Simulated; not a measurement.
# Run report: CH5AlOSi, nudged elastic band

- system: CH5AlOSi, SMILES OC=[SiH][AlH2]
- method: RKS PBE0/def2-SVP

It belongs to a series of runs on one base structure; here: band between the two ends.

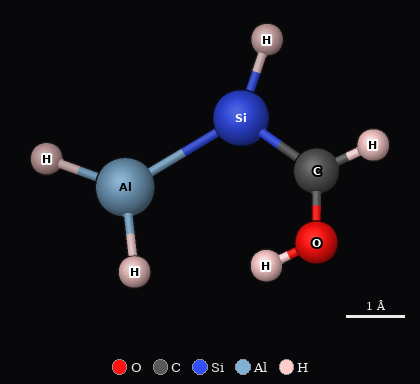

Fig. 1: The starting structure (ball-and-stick view, seen at a tilt). Sticks mark near contacts.

Input:
```yaml
crystal:
  periodic: [false, false, false]
  atoms:
    - { symbol: O, position_ang: [-1.422309, 1.364047, -0.597765] }
    - { symbol: C, position_ang: [-0.151699, 1.514444, -0.230937] }
    - { symbol: Si, position_ang: [1.032489, 0.287729, 0.277758] }
    - { symbol: Al, position_ang: [0.172187, -1.913036, 0.285733] }
    - { symbol: H, position_ang: [-1.673224, 0.428586, -0.559898] }
    - { symbol: H, position_ang: [0.128987, 2.576838, -0.275332] }
    - { symbol: H, position_ang: [2.344101, 0.913592, 0.599423] }
    - { symbol: H, position_ang: [-1.362097, -1.92467, -0.178272] }
    - { symbol: H, position_ang: [0.931555, -3.24754, 0.67928] }
basis:
  gaussian: { orbitals: def2-SVP }
hamiltonian:
  xc: pbe0
neb:
  order_check: false
  images: 5
  f_tol: 0.05
  max_iterations: 60
  final_atoms:
    - { symbol: O, position_ang: [-1.42329339, 1.36702034, -0.59878624] }
    - { symbol: C, position_ang: [-0.15248369, 1.51448965, -0.23109992] }
    - { symbol: Si, position_ang: [1.03141472, 0.28684126, 0.27555132] }
    - { symbol: Al, position_ang: [0.17338839, -1.91389808, 0.28646025] }
    - { symbol: H, position_ang: [-1.67562814, 0.43167969, -0.56227216] }
    - { symbol: H, position_ang: [0.12959769, 2.57668426, -0.27351239] }
    - { symbol: H, position_ang: [2.34232966, 0.91299733, 0.59932934] }
    - { symbol: H, position_ang: [0.93571311, -3.24650942, 0.68167581] }
    - { symbol: H, position_ang: [-1.36104836, -1.92931503, -0.177356] }
  initial_path:
    images:
      - { positions_ang: [[-1.422309, 1.364047, -0.597765], [-0.151699, 1.514444, -0.230937], [1.032489, 0.287729, 0.277758], [0.172187, -1.913036, 0.285733], [-1.673224, 0.428586, -0.559898], [0.128987, 2.576838, -0.275332], [2.344101, 0.913592, 0.599423], [-1.362097, -1.92467, -0.178272], [0.931555, -3.24754, 0.67928]] }
      - { positions_ang: [[-1.45243078, 1.41785941, -0.45866662], [-0.14889269, 1.55716021, -0.19181672], [1.02454828, 0.28761583, 0.19371117], [0.17517921, -1.92506215, 0.24104582], [-1.70355905, 0.48439113, -0.41695455], [0.12945251, 2.61346595, -0.23976926], [2.35414626, 0.89081346, 0.42287799], [-0.92772648, -2.24238911, -0.48188064], [0.54927274, -3.08386472, 0.93144282]] }
      - { positions_ang: [[-1.48255257, 1.47167182, -0.31956824], [-0.14608638, 1.59987641, -0.15269644], [1.01660757, 0.28750266, 0.10966433], [0.17817143, -1.93708831, 0.19635863], [-1.7338941, 0.54019625, -0.2740111], [0.12991803, 2.6500939, -0.20420653], [2.36419151, 0.86803491, 0.24633298], [-0.49335595, -2.56010821, -0.78548928], [0.16699048, -2.92018943, 1.18360565]] }
      - { positions_ang: [[-1.51267435, 1.52548422, -0.18046986], [-0.14328008, 1.64259262, -0.11357616], [1.00866685, 0.28738949, 0.0256175], [0.18116364, -1.94911446, 0.15167145], [-1.76422916, 0.59600138, -0.13106764], [0.13038354, 2.68672185, -0.16864379], [2.37423677, 0.84525637, 0.06978797], [-0.05898543, -2.87782732, -1.08909793], [-0.21529179, -2.75651415, 1.43576847]] }
      - { positions_ang: [[-1.4828807, 1.47266293, -0.31990865], [-0.14634795, 1.59989163, -0.15275075], [1.01624947, 0.28720675, 0.10892877], [0.17857189, -1.93737567, 0.19660105], [-1.73469548, 0.54122748, -0.27480248], [0.13012159, 2.65004265, -0.20359999], [2.36360106, 0.86783669, 0.24630176], [0.27258075, -3.00072135, -0.49884002], [-0.59721064, -2.48078111, 0.89806031]] }
      - { positions_ang: [[-1.45308705, 1.41984163, -0.45934745], [-0.14941582, 1.55719064, -0.19192534], [1.0238321, 0.28702401, 0.19224005], [0.17598014, -1.92563688, 0.24153065], [-1.70516181, 0.48645359, -0.41853732], [0.12985964, 2.61336345, -0.23855619], [2.35296536, 0.89041701, 0.42281555], [0.60414693, -3.12361538, 0.0914179], [-0.9791295, -2.20504807, 0.36035216]] }
      - { positions_ang: [[-1.42329339, 1.36702034, -0.59878624], [-0.15248369, 1.51448965, -0.23109992], [1.03141472, 0.28684126, 0.27555132], [0.17338839, -1.91389808, 0.28646025], [-1.67562814, 0.43167969, -0.56227216], [0.12959769, 2.57668426, -0.27351239], [2.34232966, 0.91299733, 0.59932934], [0.93571311, -3.24650942, 0.68167581], [-1.36104836, -1.92931503, -0.177356]] }
```

Run on 1 thread of Arm Neoverse V2, 128 GiB of memory available, shared host.

Launch command:
```bash
dft run input.yaml --threads 1 --pin off --max-ram 2048MiB --backend cpu --events-out ev --progress --plain --runs-dir out
```

What the program printed:
```
Engine: dft, aarch64-unknown-linux-gnu
Functional definition: PBE0
  parameter a = 0.25
  parameter kappa = 0.804
  parameter beta = 0.06672455060314922
  exchange = (1 - a)*pbe_x(kappa = kappa, mu = beta*pi^2/3) + a*exact_x
  correlation = pbe_c(beta = beta)
927 factors; integrals over basis functions are off by at most 3.5e-4 eV
mean field evaluation 1: about -17614.9976 eV, gradient 4.8e1 eV
mean field evaluation 2: about -17596.1840 eV, gradient 9.4e1 eV
mean field evaluation 4: about -17620.9186 eV, gradient 8.3e0 eV
mean field evaluation 8: about -17621.0705 eV, gradient 5.7e-1 eV
mean field evaluation 16: about -17621.0714 eV, gradient 4.3e-5 eV
mean field -17621.07143667 eV, -647.5624313062 hartree, gradient 4.3e-5 eV, S^2 0.000000; 0 other end points of the search recorded, 0 dependent functions left out
the calculation of the forces begins
reference -17621.07146525 eV, -647.5624323567 hartree; 23, 23 occupied and 66, 66 virtual orbitals, 927 factors
927 factors; integrals over basis functions are off by at most 6.4e-4 eV
mean field evaluation 32: about -17621.0714 eV, gradient 4.4e-5 eV
mean field -17621.07144451 eV, -647.5624315947 hartree, gradient 4.3e-5 eV, S^2 0.000000; 0 other end points of the search recorded, 0 dependent functions left out
[... from here on the field's lines of each further geometry are left out, up to the last ...]
NEB iter   1: max|band force component| = 1.110e1 eV/Å  barrier→ = 4.0809 eV  barrier← = 4.0809 eV  Δτ_max = 0.1988 Å  (186 SCF iters)
NEB iter   2: max|band force component| = 4.816e0 eV/Å  barrier→ = 1.4349 eV  barrier← = 1.4349 eV  Δτ_max = 0.1943 Å  (149 SCF iters)
NEB iter   3: max|band force component| = 1.764e0 eV/Å  barrier→ = 0.7087 eV  barrier← = 0.7087 eV  Δτ_max = 0.1988 Å  (148 SCF iters)
NEB iter   4: max|band force component| = 6.061e-1 eV/Å  barrier→ = 0.3849 eV  barrier← = 0.3849 eV  Δτ_max = 0.0946 Å  (147 SCF iters)
NEB iter   5: max|band force component| = 3.446e-1 eV/Å  barrier→ = 0.3839 eV  barrier← = 0.3839 eV  CI = image 3  Δτ_max = 0.0576 Å  (131 SCF iters)
NEB iter   6: max|band force component| = 1.870e-1 eV/Å  barrier→ = 0.3834 eV  barrier← = 0.3834 eV  CI = image 3  Δτ_max = 0.0770 Å  (131 SCF iters)
NEB iter   7: max|band force component| = 6.196e-2 eV/Å  barrier→ = 0.3833 eV  barrier← = 0.3833 eV  CI = image 3  Δτ_max = 0.0462 Å  (129 SCF iters)
the calculation of the forces begins
reference -17620.99792490 eV, -647.5597297986 hartree; 23, 23 occupied and 66, 66 virtual orbitals, 927 factors
927 factors; integrals over basis functions are off by at most 5.6e-4 eV
mean field -17620.68815896 eV, -647.5483461104 hartree, gradient 4.6e-5 eV, S^2 0.000000; 1 other end points of the search recorded, 0 dependent functions left out
the calculation of the forces begins
reference -17620.68818939 eV, -647.5483472285 hartree; 23, 23 occupied and 66, 66 virtual orbitals, 927 factors
NEB iter   8: max|band force component| = 4.695e-2 eV/Å  barrier→ = 0.3833 eV  barrier← = 0.3833 eV  CI = image 3  Δτ_max = 0.0000 Å  (263 SCF iters)
```

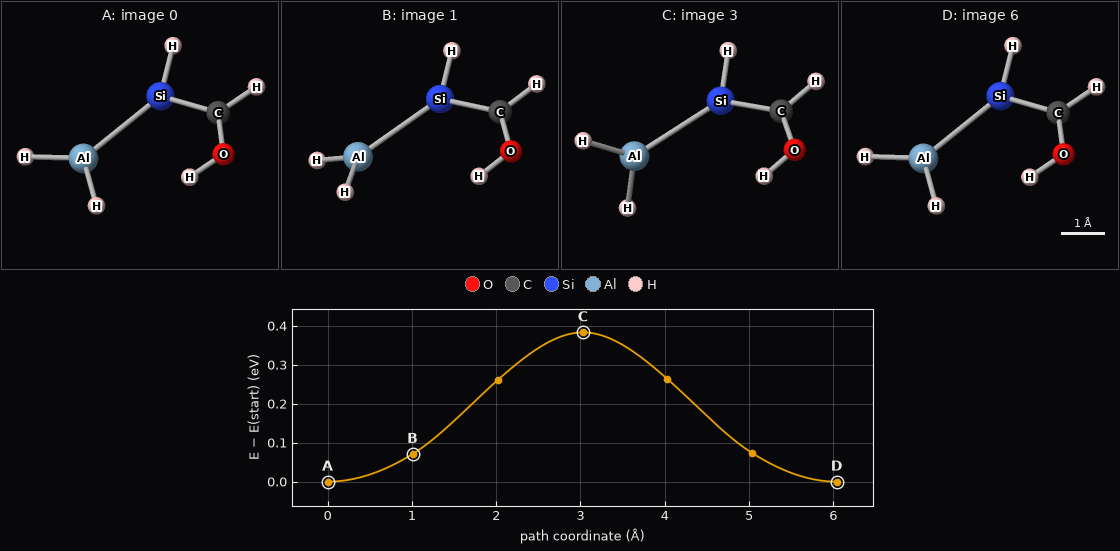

Fig. 2: Images of the last band (counted from 0; ball-and-stick, seen at a tilt) above the energy along the path; the line is a cubic interpolation that uses the forces. The highest image is number 3, 0.383 eV above the start and 0.383 eV above the end (the climbing image); start and end have the same energy. The path is 6.04 Å long. The band converged in 8 iterations.

```
Total energy: -17620.68818939 eV, -647.5483472285 hartree
Atom 0 at    -1.552961     1.762057    -0.197849 Å, force    -0.003266     0.003365    -0.000486 eV/Å
Atom 1 at    -0.216079     1.641895    -0.117040 Å, force     0.000461    -0.002541    -0.000221 eV/Å
Atom 2 at     0.851813     0.256213     0.032086 Å, force     0.001007    -0.001535    -0.000498 eV/Å
Atom 3 at     0.248616    -2.101161     0.147910 Å, force     0.001200    -0.000482     0.000753 eV/Å
Atom 4 at    -1.969624     0.893502    -0.164780 Å, force     0.002105    -0.001356     0.000068 eV/Å
Atom 5 at     0.251999     2.634926    -0.155488 Å, force     0.000079     0.001538     0.000113 eV/Å
Atom 6 at     2.275088     0.701544     0.079688 Å, force    -0.000198     0.000773     0.000465 eV/Å
Atom 7 at     0.127420    -2.980321    -1.173347 Å, force    -0.001249     0.000662     0.001042 eV/Å
Atom 8 at    -0.016282    -2.808665     1.548809 Å, force    -0.000141    -0.000425    -0.001237 eV/Å
Dipole moment:    -0.098431    -0.228186     0.008918 e Å
this run last wrote the band of iteration 8 to [file]
```

The last band as extended XYZ (Å, eV, eV/Å):
```
9
Properties=species:S:1:pos:R:3:forces:R:3 image=0 energy=-17621.07144
O    -1.4223    1.3640   -0.5978   -0.0010   0.0139  -0.0027
C    -0.1517    1.5144   -0.2309    0.0016  -0.0046   0.0019
Si    1.0325    0.2877    0.2778   -0.0017  -0.0080   0.0004
Al    0.1722   -1.9130    0.2857    0.0055   0.0138   0.0001
H    -1.6732    0.4286   -0.5599   -0.0012  -0.0086   0.0009
H     0.1290    2.5768   -0.2753   -0.0017  -0.0025  -0.0003
H     2.3441    0.9136    0.5994   -0.0005  -0.0013  -0.0002
H    -1.3621   -1.9247   -0.1783   -0.0023  -0.0006  -0.0006
H     0.9316   -3.2475    0.6793    0.0013  -0.0022   0.0006
9
Properties=species:S:1:pos:R:3:forces:R:3 image=1 energy=-17621.00036
O    -1.4711    1.6307   -0.4979    0.0126  -0.0271  -0.0323
C    -0.1706    1.5927   -0.2039    0.0223   0.0027   0.0053
Si    0.9160    0.2390    0.1585   -0.0004  -0.0074   0.0084
Al    0.1924   -2.0320    0.2332   -0.0247   0.0095  -0.0049
H    -1.8389    0.7370   -0.5040    0.0004  -0.0150  -0.0348
H     0.2392    2.6127   -0.1813   -0.0194   0.0041  -0.0009
H     2.2647    0.7736    0.4969    0.0029   0.0095   0.0423
H    -1.1045   -2.4437   -0.5989   -0.0567   0.0516   0.0666
H     0.9728   -3.1100    1.0974    0.0630  -0.0279  -0.0496
9
Properties=species:S:1:pos:R:3:forces:R:3 image=2 energy=-17620.81045
O    -1.5200    1.7264   -0.3629    0.0056  -0.0080  -0.0416
C    -0.1978    1.6266   -0.1713    0.0112  -0.0070  -0.0032
Si    0.8674    0.2437    0.0815    0.0045  -0.0104   0.0007
Al    0.2283   -2.0819    0.1783   -0.0082   0.0067  -0.0008
H    -1.9272    0.8520   -0.3476    0.0021  -0.0114  -0.0445
H     0.2544    2.6279   -0.1513   -0.0070   0.0055   0.0046
H     2.2519    0.7277    0.3502   -0.0060   0.0111   0.0707
H    -0.5341   -2.7703   -1.0374   -0.1159   0.0465   0.0351
H     0.5771   -2.9521    1.4607    0.1137  -0.0331  -0.0209
9
Properties=species:S:1:pos:R:3:forces:R:3 image=3 energy=-17620.68816
O    -1.5530    1.7621   -0.1978   -0.0033   0.0034  -0.0005
C    -0.2161    1.6419   -0.1170    0.0005  -0.0025  -0.0002
Si    0.8518    0.2562    0.0321    0.0010  -0.0015  -0.0005
Al    0.2486   -2.1012    0.1479    0.0012  -0.0005   0.0008
H    -1.9696    0.8935   -0.1648    0.0021  -0.0014   0.0001
H     0.2520    2.6349   -0.1555    0.0001   0.0015   0.0001
H     2.2751    0.7015    0.0797   -0.0002   0.0008   0.0005
H     0.1274   -2.9803   -1.1733   -0.0012   0.0007   0.0010
H    -0.0163   -2.8087    1.5488   -0.0001  -0.0004  -0.0012
9
Properties=species:S:1:pos:R:3:forces:R:3 image=4 energy=-17620.80799
O    -1.5263    1.7282   -0.3158   -0.0027   0.0074   0.0367
C    -0.2010    1.6288   -0.1466    0.0112  -0.0180   0.0103
Si    0.8654    0.2455    0.1000    0.0041   0.0032   0.0011
Al    0.2228   -2.0775    0.2192   -0.0127  -0.0009   0.0067
H    -1.9317    0.8532   -0.2976   -0.0177  -0.0111   0.0461
H     0.2605    2.6239   -0.2089   -0.0021   0.0099  -0.0047
H     2.2819    0.7099    0.1257    0.0161  -0.0006  -0.0736
H     0.8597   -3.1360   -0.7792    0.1042  -0.0268   0.0518
H    -0.8313   -2.5759    1.3032   -0.1003   0.0369  -0.0744
9
Properties=species:S:1:pos:R:3:forces:R:3 image=5 energy=-17620.99790
O    -1.4714    1.6251   -0.4932    0.0089  -0.0254   0.0342
C    -0.1706    1.5925   -0.1987    0.0221  -0.0002   0.0075
Si    0.9111    0.2441    0.1975    0.0016   0.0008  -0.0073
Al    0.1841   -2.0259    0.2654   -0.0457   0.0008   0.0025
H    -1.8392    0.7316   -0.4736   -0.0265  -0.0038   0.0364
H     0.2503    2.6073   -0.2427   -0.0184   0.0013  -0.0041
H     2.2969    0.7629    0.3682    0.0236   0.0002  -0.0432
H     1.1989   -3.2223    0.0242    0.0324  -0.0100   0.0767
H    -1.3599   -2.3153    0.5528    0.0020   0.0363  -0.1028
9
Properties=species:S:1:pos:R:3:forces:R:3 image=6 energy=-17621.07145
O    -1.4233    1.3670   -0.5988    0.0027  -0.0052   0.0010
C    -0.1525    1.5145   -0.2311   -0.0017   0.0082  -0.0001
Si    1.0314    0.2868    0.2756    0.0002  -0.0023   0.0008
Al    0.1734   -1.9139    0.2865    0.0002   0.0024  -0.0006
H    -1.6756    0.4317   -0.5623    0.0000   0.0029  -0.0005
H     0.1296    2.5767   -0.2735   -0.0013  -0.0048  -0.0005
H     2.3423    0.9130    0.5993    0.0001  -0.0005  -0.0003
H     0.9357   -3.2465    0.6817   -0.0004   0.0000  -0.0001
H    -1.3610   -1.9293   -0.1774    0.0001  -0.0007   0.0002
```

Results in brief:

| quantity | value |
| --- | --- |
| outcome | converged |
| highest image above the start | 0.383 eV |
| highest image above the end | 0.383 eV |
| wall time | 2.5 min |
| peak memory | 0.19 GiB |

Notes:

Whether the highest image is a saddle point, and of what order, was not checked.
